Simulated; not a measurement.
# MgTiCd: one candidate of a structure search, part 2 of 2

Aim: relax a trial structure of MgTiCd and see where it ends.

DFT PBE, scalar-relativistic, plane waves, PAW.

## (4) Spin check on a coarse mesh

input.yaml

```yaml
crystal:
  lattice:
    - [3.8933741384, 0.0, 0.0]
    - [0.0, 3.8933741384, 0.0]
    - [0.0, 0.0, 5.6162707503]
  atoms:
    - { symbol: Mg, position: [0.5, 0.5, 0.5] }
    - { symbol: Ti, position: [0.0, 0.0, 0.5], spin: 1.0 }
    - { symbol: Cd, position: [0.0, 0.0, 0.0] }
basis:
  ecutwfc: 420
kpoints:
  mp_grid: { grid: [4, 4, 4] }
hamiltonian:
  xc: pbe
scf:
  occupations: { method: gaussian, width: 0.1 }
  lower_state_search: "off"
output:
  forces: true
  stress: true
  eigenvalues: true
  populations: true
magnetization:
  spin_polarized: true
```

Command:

```
$ dft run input.yaml --threads 1 --pin off --max-ram 2560MiB --backend cpu --events-out ev --progress --plain --runs-dir out
```

The log of the run, shortened:

```text
[...]
SCF converged after 19 iterations
Magnetization: 2.5515 μB (22.2757 up, 19.7243 down)
Absolute magnetization: 2.5804 μB (∫|ρ↑−ρ↓|, with the PAW one-centre terms)
Spin contamination: 0.0231 ħ² per cell (⟨S²⟩ above its minimum at these occupations)
Per-site moments (μB) at R_I (Å): [(0.12247218027967646, 1.135625392670576), (1.5293787016483795, 1.135625392670576), (0.04300709513171987, 1.1583558422493752)]
Free energy (F): -12675.168102 eV
[...]
E sigma→0 (E₀):  -12675.158268 eV
Entropy (-TS):   -0.019667 eV (-6.556 meV/atom)
Fermi energy:    6.697196 eV
[...]
--- Forces (eV/Å), atoms counted from 1 ---
  atom   1  Mg     0.00000000     0.00000000     0.00000000
  atom   2  Ti     0.00000000     0.00000000     0.00000000
  atom   3  Cd    -0.00000000     0.00000000     0.00000000
[...]
--- Stress (GPa, compression-positive) ---
        1.606030       0.000000       0.000000
        0.000000       1.606030       0.000000
        0.000000       0.000000       1.692163
  P = ⅓ Tr σ = 1.6347 GPa (16.347 kbar)
--- Band table (eV; the first three rows and the last of 36) ---
  k-point 0 ↑: bands = ["-95.5908", "-68.6801", "-56.6950", "-56.6135", "-56.6135", "-50.6834", "-35.4431", "-35.4397", "-35.4397", "-27.0434", "-26.9563", "-26.9563", "-1.7969", "-1.4778", "-1.4675", "-1.4675", "-1.2846", "0.8408", "4.2731", "5.8816", "5.9925", "6.9445", "7.4193", [...]
--- Löwdin populations: 3 sites ---
  site symbol       q [e]    m [muB]
     0     Mg      9.2682    -0.0038
     1     Ti     12.2974     2.2587
     2     Cd     19.5520    -0.0417
  spilling = 0.021010 (of n_electrons = 42.000000)
```

Run time: 8.8 s. Hardware: 1 thread of Arm Neoverse V1, shared host; peak memory 0.38 GiB.

By site:

| atom | moment in the atom's sphere (μB) | Löwdin electrons |
| --- | --- | --- |
| Mg1 | 0.12 | 9.27 |
| Ti2 | 1.53 | 12.30 |
| Cd3 | 0.04 | 19.55 |

The Löwdin counts miss 0.88 of the 42 electrons, which the atomic orbitals do not span, so they are no charges.

The same cell is solved with trial moments on Ti. The largest site moment that stays is 1.53 μB and the cell's total 2.55 μB. The workflow keeps spin only above 0.25 μB on a site, so spin is kept from here on.

## (5) Final relaxation

The end of the coarse run is made exact in the group found at a tolerance of 0.06 Å and reduced to its primitive cell.

input.yaml

```yaml
crystal:
  lattice:
    - [3.8933741384, 0.0, 0.0]
    - [0.0, 3.8933741384, 0.0]
    - [0.0, 0.0, 5.6162707503]
  atoms:
    - { symbol: Mg, position: [0.5, 0.5, 0.5], spin: 0.13 }
    - { symbol: Ti, position: [0.0, 0.0, 0.5], spin: 1.68 }
    - { symbol: Cd, position: [0.0, 0.0, 0.0] }
basis:
  ecutwfc: 420
kpoints:
  mp_grid: { grid: [12, 12, 8] }
hamiltonian:
  xc: pbe
scf:
  occupations: { method: gaussian, width: 0.1 }
output:
  forces: true
  stress: true
  eigenvalues: true
  populations: true
  write_density: true
  write_potential: true
  elf: true
  volumetric_format: npy
magnetization:
  spin_polarized: true
relax:
  adjacent_minimum: "off"
  f_tol: 0.01
  max_steps: 80
  cell: { stress_tol: 0.05 }
```

Command:

```
$ dft run input.yaml --threads 1 --pin off --max-ram 2560MiB --backend cpu --events-out ev --progress --plain --runs-dir out
```

The log of the run, shortened:

```text
Warning: RAYON_NUM_THREADS=1 ignored (pool sized by the plan → 1); use --threads N
[...]
[... 5 set-up lines as earlier in the session ...]
[...]
Crystal: 3 atoms, lattice volume = 85.133 Å³
Basis set: ecut = 420 eV, 1699 PW (Γ), exchange–correlation on 54×54×80 points (8 copies of the dense FFT grid, shifted against one another)
Bands: 27, of which v1, the nominal top of the filled ones, is band 21 counted from 1 (20 counted from 0)
[... 1 set-up line as earlier in the session ...]
Space group: P4/mmm (ITA 123), of the structure as read, at distance tolerance 4.4e-5 Å
[...]
        0.000000       0.009495       0.000000
        0.000000       0.000000       0.031448
  P = ⅓ Tr σ = 0.0168 GPa (0.168 kbar)
--- Band table (eV; the first three rows and the last of 280) ---
[... band rows left out ...]
[...]
--- Relaxed structure (3 steps of the walk, 3 accepted, 1 SCFs on fresh bases) ---
  F+E_penalty+E_count = -12675.21160363 eV   max|allowed force component| = 4.437e-30 eV/Å   (the final SCF, on the basis selected at the relaxed cell)
  cell:  # Å, volume = 90.2128 Å³
    - [3.9730994730905436, 1.4914472802871529e-33, 0.0]
    - [1.4914472802871529e-33, 3.9730994730905436, 0.0]
    - [0.0, 0.0, 5.714909253125461]
  atoms:
    - { symbol: Mg, position: [0.5, 0.5, 0.5] }
    - { symbol: Ti, position: [-1.5830844507177225e-33, 1.6102493573766664e-38, 0.5] }
    - { symbol: Cd, position: [-5.9374724554549835e-34, -1.9785133854087105e-34, 0.0] }
--- Löwdin populations: 3 sites ---
  site symbol       q [e]    m [muB]
     0     Mg      9.2958    -0.0223
     1     Ti     12.2688     2.3520
     2     Cd     19.5694    -0.0311
  spilling = 0.020620 (of n_electrons = 42.000000)
```

It took 3.3 min on 1 thread of Arm Neoverse V1, shared host; peak memory 0.73 GiB.

The steps of the relaxation:

```csv
step,energy from step 1 (eV/cell),largest force component (eV/Å),pressure (GPa),volume (Å³)
1,0.0000,0.0000,1.56,85.13
2,-0.0221,0.0000,0.33,89.14
3,-0.0234,0.0000,0.02,90.21
4,-0.0240,0.0000,0.02,90.21
```

Step 1 is the start. Step 4 repeats the geometry before it on a plane-wave basis chosen anew for that cell, so its energy need not be comparable with the rows above.

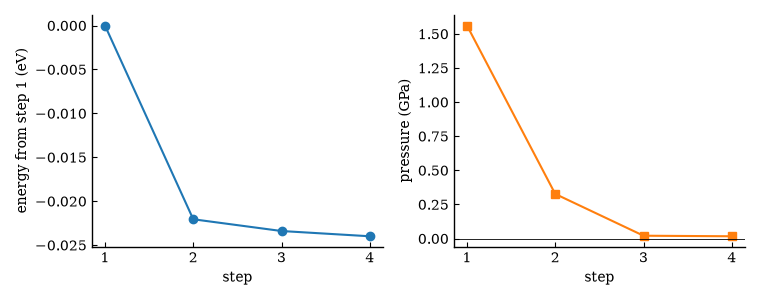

Energy and pressure along the relaxation.

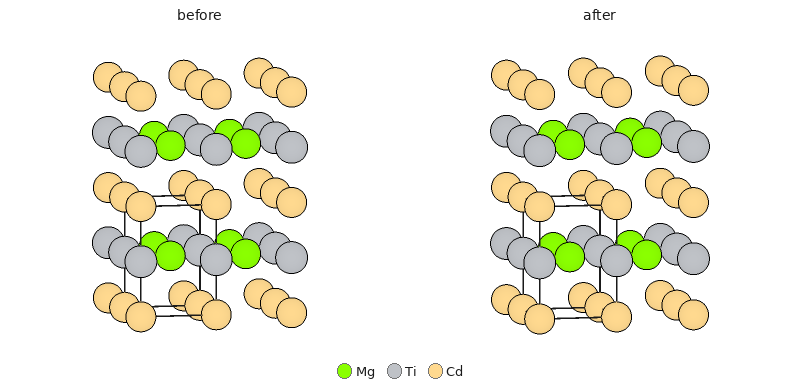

The structure before (left) and after (right) the relaxation, drawn at the same scale.

|  | before | after | change |
| --- | --- | --- | --- |
| a (Å) | 3.893 | 3.973 | +2.0 % |
| b (Å) | 3.893 | 3.973 | +2.0 % |
| c (Å) | 5.616 | 5.715 | +1.8 % |
| volume (Å³/atom) | 28.38 | 30.07 | +6.0 % |
| shortest distance (Å) | 2.753 | 2.809 | +2.0 % |
| space group (0.01 Å) | P4/mmm | P4/mmm | same |

Forces and stress were held to the start's 16 operations: a distortion of lower symmetry was not tested.

Site by site:

```
atom  moment in the atom's sphere (μB)  Löwdin electrons
 Mg1                              0.13              9.30
 Ti2                              1.61             12.27
 Cd3                              0.05             19.57
```

The Löwdin counts miss 0.87 of the 42 electrons, which the atomic orbitals do not span, so they are no charges.

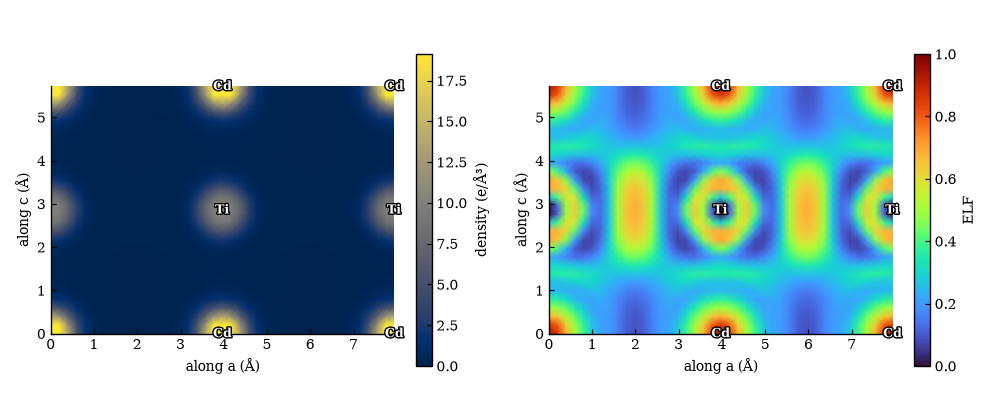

Density (left) and ELF (right) in a lattice plane of the grid's cell (edges 3.97 and 5.71 Å, at 0.000 of the third edge), which holds Ti and Cd. Only atoms in the plane are labelled; the density scale stops at 19.12 e/Å³. Both are smooth fields of the valence electrons: close to the nuclei they are not physical.

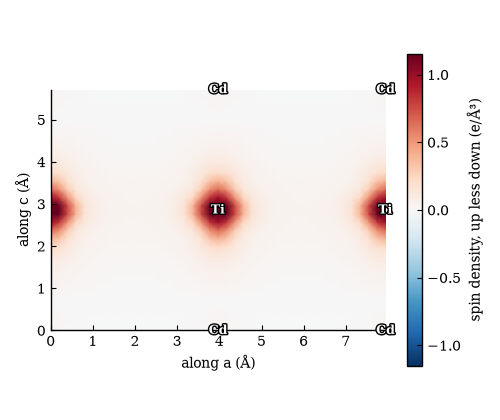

Spin density in a lattice plane of the grid's cell (edges 3.97 and 5.71 Å, at 0.000 of the third edge), which holds Ti and Cd.

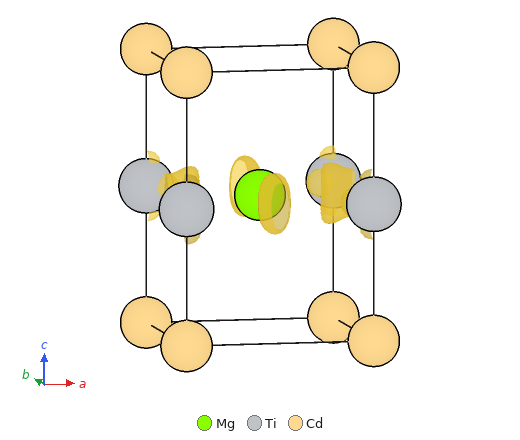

Surface of ELF = 0.65, drawn in one cell.

The highest ELF values outside the cores: 0.71 beside Mg, off the lines to its neighbours, 1.6 Å from Mg.

## (6) Summary of results

This closing draws on all 2 parts. Changes of volume or cell count from the first structure of part 1.

```
                              quantity                                                                      value
symmetry at the end (tolerance 0.05 Å)                                               space group P4/mmm (No. 123)
                     conventional cell  a = 3.973 Å, b = 3.973 Å, c = 5.715 Å, α = 90.00°, β = 90.00°, γ = 90.00°
                                volume                                                              30.07 Å³/atom
              energy over the elements                                                              +0.91 eV/atom
                       gap on the mesh                                                               none (metal)
                          total moment                                                               2.71 μB/cell
```

**Reading.** The space group P4/mmm (No. 123) is kept, and the volume per atom grows by 41.8 % from the first guess. With a positive formation energy it can't be a ground state. No finished test with a distortion of lower symmetry is shown, so the end may be a saddle point. Other magnetic orders were not searched.
